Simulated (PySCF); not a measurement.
## Spin–spin coupling calculation of C3H10O2Si2

System: C3H10O2Si2.
Method: PBE0/pcSseg-1 indirect spin-spin coupling, non-relativistic, IEF-PCM chloroform (PySCF 2.14.0).

The geometry comes from this level: GFN2-xTB. It belongs to a series of runs on one base structure; here: solvent chloroform; PBE0/pcSseg-1; conv 1e-06. Figures and captions count atoms from 1; the log counts them from 0 in places.

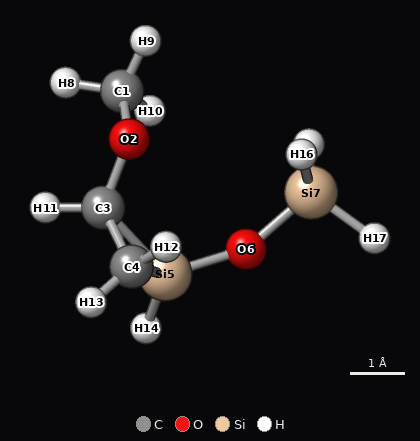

Figure 1. The input geometry (ball-and-stick view, seen at a tilt; atoms are numbered from 1 in the order of the input). Bond lengths as drawn: C–C 1.55 Å, C–H 1.08 to 1.10 Å, C–O 1.40 to 1.41 Å, C–Si 1.88 to 1.89 Å, H–Si 1.44 to 1.46 Å and O–Si 1.62 to 1.63 Å.

## Input file
```
{"job": {"kind": "j", "xc": "PBE0", "basis": "pcSseg-1", "solvent": "chloroform", "scf": {"conv": 1e-06}}, "charge": 0, "multiplicity": 1}
C     -1.896434     1.052311     0.557378
O     -1.276250    -0.084844     1.092237
C     -0.997425    -1.059554     0.116940
C      0.063423    -2.091544     0.561978
Si     0.641963    -0.962218    -0.820707
O      1.652274     0.248892    -0.468517
Si     2.104523     1.446358     0.544026
H     -2.874001     0.803329     0.123885
H     -2.031914     1.754877     1.377817
H     -1.275641     1.509745    -0.223765
H     -1.908491    -1.473883    -0.320069
H      0.418261    -1.938771     1.572363
H     -0.202188    -3.124142     0.385671
H      0.868476    -1.336549    -2.194248
H      1.558162     2.675119    -0.032131
H      1.585787     1.198705     1.883638
H      3.562475     1.394199     0.483054
```

The first line tells a small driver script what to run in PySCF; the rest is the geometry in Å.

Run as:
```bash
OMP_NUM_THREADS=1 python <driver script> task.json out
```

## What the program printed
```
final grid: 133616 points
cycle   1  E = -849.0269982390  dE =  8.463e-01  |g| = 8.959e-01  |ddm| = 3.719e+00
cycle   2  E = -848.8121257607  dE =  2.149e-01  |g| = 1.394e+00  |ddm| = 1.833e+00
cycle   3  E = -849.1705331511  dE = -3.584e-01  |g| = 1.130e-01  |ddm| = 1.260e+00
cycle   4  E = -849.1724912631  dE = -1.958e-03  |g| = 5.871e-02  |ddm| = 1.445e-01
cycle   5  E = -849.1733442949  dE = -8.530e-04  |g| = 1.078e-02  |ddm| = 6.104e-02
cycle   6  E = -849.1733642828  dE = -1.999e-05  |g| = 4.180e-03  |ddm| = 1.115e-02
cycle   7  E = -849.1733675171  dE = -3.234e-06  |g| = 7.864e-04  |ddm| = 3.164e-03
cycle   8  E = -849.1733676277  dE = -1.107e-07  |g| = 2.686e-04  |ddm| = 8.819e-04
converged SCF energy = -849.1733676277

Indirect spin-spin couplings (Hz)
  i      j    bonds     total        FC       PSO       DSO        SD
  0 C    1 O    1     10.455    11.028    -0.453    -0.121         -
  0 C    2 C    2     -1.258    -0.920    -0.339     0.001         -
  0 C    3 C    3      5.633     5.750    -0.033    -0.084         -
  0 C    4 Si   3     -2.270    -2.267     0.019     0.006    -0.028
  0 C    7 H    1    147.098   145.848     0.438     0.812         -
  0 C    8 H    1    147.035   145.824     0.426     0.785         -
  0 C    9 H    1    144.534   143.271     0.377     0.886         -
  0 C   10 H    3      0.680     0.708     0.002    -0.029         -
  0 C   11 H    4     -0.434    -0.383     0.244    -0.295         -
  0 C   12 H    4      0.457     0.524     0.300    -0.366         -
  0 C   13 H    4      0.310     0.422     0.116    -0.227         -
  0 C   14 H    6      0.281     0.242    -0.108     0.147         -
  1 O    2 C    1     16.915    17.024     0.051    -0.159         -
  1 O    3 C    2     -5.338    -5.474     0.156    -0.019         -
  1 O    4 Si   2      2.083     2.888    -0.646     0.004    -0.164
  1 O    6 Si   4      0.431     0.427     0.016     0.011    -0.023
  1 O    7 H    2     -2.775    -2.235    -0.663     0.123         -
  1 O    8 H    2    -11.207   -10.543    -0.718     0.054         -
  1 O    9 H    2     -2.591    -1.951    -0.733     0.092         -
  1 O   10 H    2     -3.634    -3.054    -0.662     0.081         -
  1 O   11 H    3     -5.069    -4.826    -0.082    -0.161         -
  1 O   12 H    3     -3.652    -3.665    -0.156     0.168         -
  1 O   13 H    3      0.234     0.068    -0.061     0.228         -
  1 O   15 H    5     -0.299    -0.284     0.173    -0.188         -
  2 C    3 C    1     22.199    22.187    -0.260     0.271         -
  2 C    4 Si   1    -47.187   -49.249     1.440    -0.144     0.766
  2 C    5 O    2     -1.581    -1.506    -0.084     0.008         -
  2 C    6 Si   3      0.245     0.229    -0.009     0.017     0.007
  2 C    7 H    3      1.529     1.527    -0.086     0.088         -
  2 C    8 H    3     11.707    11.795     0.433    -0.522         -
  2 C    9 H    3      2.431     2.381    -0.116     0.165         -
  2 C   10 H    1    169.847   168.558     0.046     1.243         -
  2 C   11 H    2     -4.985    -5.358     0.386    -0.013         -
  2 C   12 H    2     -2.878    -3.074     0.238    -0.042         -
  2 C   13 H    2      4.170     4.357     0.131    -0.319         -
  2 C   16 H    4      0.304     0.451     0.131    -0.279         -
  3 C    4 Si   1    -41.918   -44.007     1.484    -0.113     0.719
  3 C    5 O    2     -1.977    -1.837    -0.156     0.017         -
  3 C    6 Si   3      0.152     0.150    -0.035     0.022     0.015
  3 C    7 H    4     -0.292    -0.230     0.222    -0.283         -
  3 C    8 H    4      0.499     0.550     0.268    -0.319         -
  3 C    9 H    4     -0.295    -0.234     0.176    -0.237         -
  3 C   10 H    2     -3.749    -3.864     0.239    -0.124         -
  3 C   11 H    1    157.996   155.961     1.086     0.949         -
  3 C   12 H    1    156.461   154.403     1.189     0.869         -
  3 C   13 H    2      3.970     4.191     0.193    -0.415         -
  3 C   14 H    4      0.282     0.397     0.138    -0.253         -
  3 C   16 H    4     -0.188    -0.098     0.083    -0.173         -
  4 Si   5 O    1     -9.808    -3.744    -6.105     0.080    -0.038
  4 Si   6 Si   2     -5.774    -5.793    -0.091    -0.048     0.157
  4 Si   7 H    4     -1.147    -1.076    -0.055     0.109    -0.124
  4 Si   8 H    4      0.223     0.190    -0.158     0.193    -0.002
  4 Si   9 H    4     -0.496    -0.500     0.142    -0.188     0.050
  4 Si  10 H    2     -1.427    -1.657    -0.016     0.114     0.132
  4 Si  11 H    2      5.516     5.364    -0.189     0.115     0.226
  4 Si  12 H    2      3.881     3.820    -0.209     0.146     0.124
  4 Si  13 H    1   -298.587  -299.065     1.310    -0.409    -0.423
  4 Si  14 H    3     -0.872    -0.863    -0.149     0.179    -0.038
  4 Si  15 H    3     -0.085    -0.072    -0.084     0.076    -0.005
  4 Si  16 H    3     -3.398    -3.368    -0.212     0.248    -0.066
  5 O    6 Si   1     -5.946    -1.415    -5.005     0.066     0.409
  5 O   10 H    3     -0.115    -0.238    -0.095     0.219         -
  5 O   11 H    3     -0.751    -0.638    -0.088    -0.025         -
  5 O   12 H    3     -0.838    -0.901    -0.158     0.220         -
  5 O   13 H    2    -16.171   -16.191    -0.068     0.087         -
  5 O   14 H    2     -6.922    -6.971    -0.020     0.068         -
  5 O   15 H    2     -3.156    -3.195    -0.077     0.115         -
  5 O   16 H    2     -9.605    -9.655     0.005     0.045         -
  6 Si  13 H    3     -4.103    -4.137    -0.210     0.309    -0.065
  6 Si  14 H    1   -212.387  -212.773     1.074    -0.279    -0.408
  6 Si  15 H    1   -213.182  -213.548     1.122    -0.296    -0.461
  6 Si  16 H    1   -217.288  -217.684     1.077    -0.265    -0.416
  7 H    8 H    2    -11.559   -11.385     2.322    -2.497         -
  7 H    9 H    2     -9.666    -9.626     2.079    -2.119         -
  7 H   10 H    4      0.684     0.382    -1.116     1.419         -
  7 H   11 H    5     -0.214    -0.024     1.050    -1.239         -
  7 H   12 H    5     -0.198    -0.043     0.770    -0.926         -
  7 H   13 H    5     -0.179     0.102     0.407    -0.688         -
  7 H   16 H    7     -0.440    -0.029     0.704    -1.115         -
  8 H    9 H    2    -11.809   -11.712     2.216    -2.314         -
  8 H   10 H    4     -0.784    -0.534     1.524    -1.774         -
  8 H   11 H    5     -0.219    -0.117     0.645    -0.746         -
  8 H   13 H    5     -0.513    -0.087     0.844    -1.270         -
  8 H   14 H    7      0.225     0.026    -0.264     0.462         -
  8 H   15 H    7      0.329     0.032    -0.444     0.741         -
  8 H   16 H    7     -0.442     0.004     0.431    -0.877         -
  9 H   10 H    4      0.769     0.767     0.544    -0.542         -
  9 H   11 H    5     -0.239    -0.064     0.756    -0.931         -
  9 H   12 H    5     -0.221     0.040     1.057    -1.318         -
  9 H   14 H    7      0.660     0.101    -1.236     1.795         -
  9 H   15 H    7      0.210     0.042    -0.421     0.589         -
  9 H   16 H    7     -0.553     0.023     0.302    -0.878         -
 10 H   11 H    3      2.695     2.880     1.939    -2.124         -
 10 H   12 H    3      9.485     9.238    -0.016     0.263         -
 10 H   13 H    3     -1.447    -1.168     0.305    -0.584         -
 10 H   14 H    5     -0.264    -0.032     0.621    -0.853         -
 10 H   16 H    5     -0.254     0.207     0.816    -1.277         -
 11 H   12 H    2    -14.116   -14.320     2.650    -2.445         -
 11 H   13 H    3     -1.044    -0.092     1.349    -2.302         -
 11 H   14 H    5     -0.492    -0.070     0.396    -0.817         -
 11 H   15 H    5      0.529     0.055    -0.947     1.421         -
 11 H   16 H    5     -0.172     0.048     0.076    -0.296         -
 12 H   13 H    3      0.220     0.532     0.386    -0.697         -
 12 H   14 H    5     -0.422    -0.009     0.792    -1.205         -
 12 H   16 H    5     -0.339    -0.025     0.608    -0.922         -
 13 H   14 H    4     -0.510    -0.112     0.478    -0.876         -
 13 H   15 H    4     -0.602     0.165     0.819    -1.586         -
 13 H   16 H    4     -0.425    -0.040     0.517    -0.901         -
 14 H   15 H    2      7.856     9.139     0.795    -2.077         -
 14 H   16 H    2      6.755     8.116     0.912    -2.273         -
 15 H   16 H    2      7.735     9.096     0.873    -2.234         -
```

## Key numbers

- outcome: converged
- total energy: −849.173368 hartree
- HOMO: −6.12 eV
- LUMO: 0.18 eV
- dipole moment: 1.06 D
- hardware: 1 CPU thread, shared host
- wall time: 53 s
- peak memory: 1.2 GiB

## Notes

Settings chosen away from the usual ones: solvent chloroform; PBE0/pcSseg-1; conv 1e-06.

Hardware used: one thread of Arm Neoverse V1. The machine was shared with other jobs.
